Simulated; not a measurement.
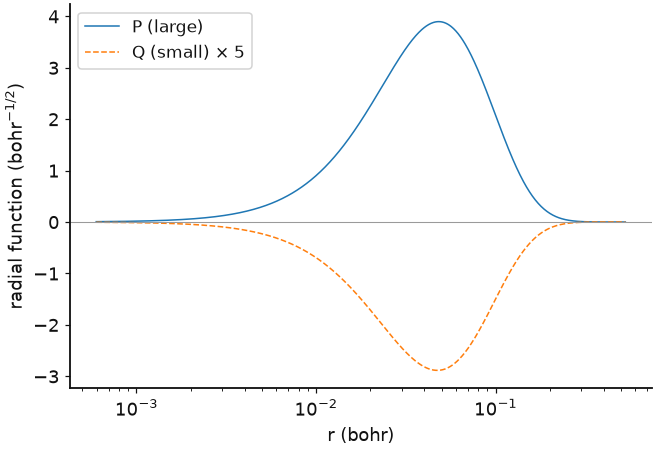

System: Po⁶⁷⁺ (Z = 84, 17 electrons), configuration [Ne] 3s2 3p5 (3p1/2: 2, 3p3/2: 3). Theory: Dirac Kohn-Sham, relativistic LDA (MacDonald-Vosko exchange, VWN5 correlation), spin-unpolarised, spherical densities, finite nucleus (computed with the in-house radial solver).

The plot shows the large and small radial components of one occupied spinor.

**Which spinor (n, l, j) is it?**

It is 2p3/2. The spinor has κ = −2: the large component has l = 1 and 0 radial nodes, the small one has l = 2. The small component carries 2.1 % of the norm; ⟨r⟩ = 0.0615 bohr and the eigenvalue is −19.05 keV. The nodes of P give n − l − 1 and its extent picks the shell; Q has as many nodes as P for κ < 0 and one more for κ > 0.

The run behind this needed 0.05 s (wall time) on one thread (processor not recorded).
